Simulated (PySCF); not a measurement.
## Geometry relaxation of CO

System: CO, SMILES [C-]#[O+].
Method: PBE0-D3(BJ)/def2-SVP geometry optimisation, gas phase (PySCF 2.14.0).

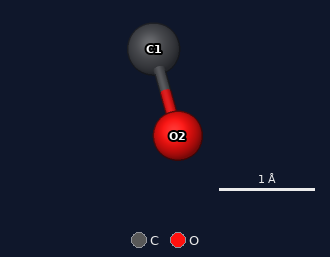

Figure 1. The input geometry (ball-and-stick view, seen at an oblique angle; atoms are numbered from 1 in the order of the input).

Input file
```
{"job": {"xc": "PBE0", "basis": "def2-SVP", "d3": "d3bj", "grid": 1, "shake": 0.01, "kind": "geom"}, "charge": 0, "multiplicity": 1}
C      0.585420    -0.028570     0.001480
O     -0.567930    -0.000250    -0.013610
```

The first line tells a small driver script what to run in PySCF; the rest is the geometry in Å.

Hardware: 1 CPU thread, shared host.

Launch command:
```bash
OMP_NUM_THREADS=1 python <driver script> task.json out
```

The program's output
```
step   0  E = -113.09489878  max force = 0.059680
step   1  E = -113.08174682  max force = 0.216284
step   2  E = -113.09505497  max force = 0.058301
step   3  E = -113.09633339  max force = 0.011958
step   4  E = -113.09639358  max force = 0.000906
step   5  E = -113.09639386  max force = 0.000089
optimisation converged
```

Trajectory as extended XYZ (Å, eV, eV/Å), 6 frames, from step=0 to step=5
```
2
Properties=species:S:1:pos:R:3:forces:R:3 step=0 energy=-3077.46895
C     0.5854   -0.0286    0.0015   -3.0689   0.0754  -0.0401
O    -0.5679   -0.0003   -0.0136    3.0689  -0.0754   0.0401
2
Properties=species:S:1:pos:R:3:forces:R:3 step=1 energy=-3077.11107
C    -0.4774   -0.2130    0.0503  -11.1218  -4.5445   1.2868
O     0.4949    0.1842   -0.0624   11.1218   4.5445  -1.2868
2
Properties=species:S:1:pos:R:3:forces:R:3 step=2 energy=-3077.47320
C    -0.4996   -0.2227    0.0531   -2.9980  -1.2294   0.3445
O     0.5171    0.1939   -0.0652    2.9980   1.2294  -0.3445
2
Properties=species:S:1:pos:R:3:forces:R:3 step=3 energy=-3077.50799
C    -0.5078   -0.2263    0.0541   -0.6149  -0.2533   0.0670
O     0.5253    0.1975   -0.0662    0.6149   0.2533  -0.0670
2
Properties=species:S:1:pos:R:3:forces:R:3 step=4 energy=-3077.50962
C    -0.5099   -0.2272    0.0544   -0.0466  -0.0202   0.0008
O     0.5274    0.1984   -0.0665    0.0466   0.0202  -0.0008
2
Properties=species:S:1:pos:R:3:forces:R:3 step=5 energy=-3077.50963
C    -0.5101   -0.2273    0.0544   -0.0009  -0.0014  -0.0046
O     0.5275    0.1985   -0.0665    0.0009   0.0014   0.0046
```

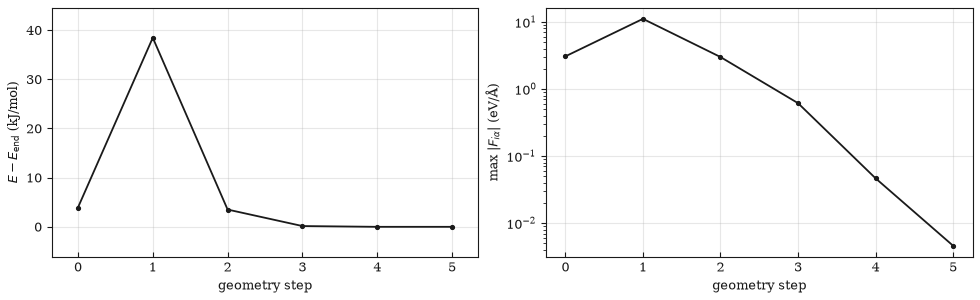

Figure 2. Progress of the relaxation, step by step (steps are counted from 0). The largest moves after the best rigid fit, 0.013 Å, are those of C1 and O2. By element the largest moves are C 0.013 Å, O 0.013 Å. Distances before and after: C1–O2 1.154 → 1.128 Å. After 5 geometry steps the energy has fallen by 3.93 kJ/mol. Largest force component: 3.1 eV/Å at the start, 0.0046 eV/Å at the end. (Atoms are counted from 1 in the order of the input.)

Summary

```csv
quantity,value
outcome,converged
total energy,−113.096394 hartree
dipole moment,0.21 D
point group,Cinfv
wall time,4.5 s
peak memory,0.23 GiB
```

Hardware used: one thread of Intel Xeon at 2.5 GHz. The machine was shared with other jobs.
